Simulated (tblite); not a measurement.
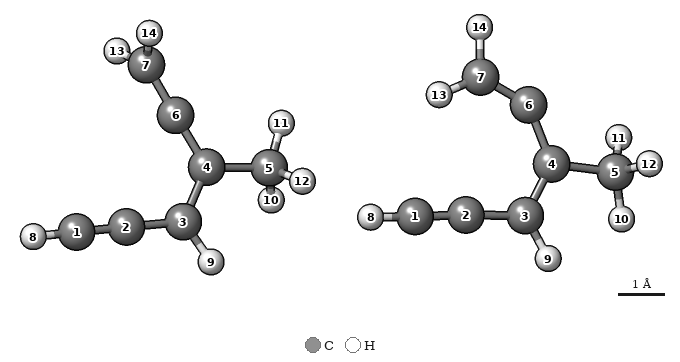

Two geometries of C₇H₇ (multiplicity 2), drawn at one scale. One is the start of a relaxation, the other its converged end. Style: ball-and-stick. Shown at a tilt.

The calculation used GFN2-xTB geometry optimisation, gas phase in tblite 0.8.0. 

Q: Which geometry has the lower energy?

A: The left one is the relaxed one. The atom that moves furthest after the best rigid fit is H13 (1.84 Å). By element the largest moves are H 1.84 Å, C 0.43 Å. Near-neighbour distances that change, for instance: C3–C4 1.330 → 1.408 Å, C4–C6 1.401 → 1.334 Å, C2–C3 1.421 → 1.380 Å, C5–H11 1.109 → 1.087 Å. Among the angles between lasting bonds that change: C4–C6–C7 139.4° → 178.9°, C6–C7–H13 129.5° → 122.3°, C3–C4–C6 129.2° → 122.6°. Among other motions, groups turn about C4–C5 by about 35°. After 124 geometry steps the energy has fallen by 103.2 kJ/mol.

The GFN2-xTB geometry optimisation behind this (14 atoms in its input) took 0.4 s of wall time on one thread of AMD EPYC 9R45, with a peak memory of 0.18 GiB. The host was shared, so the time is rough.
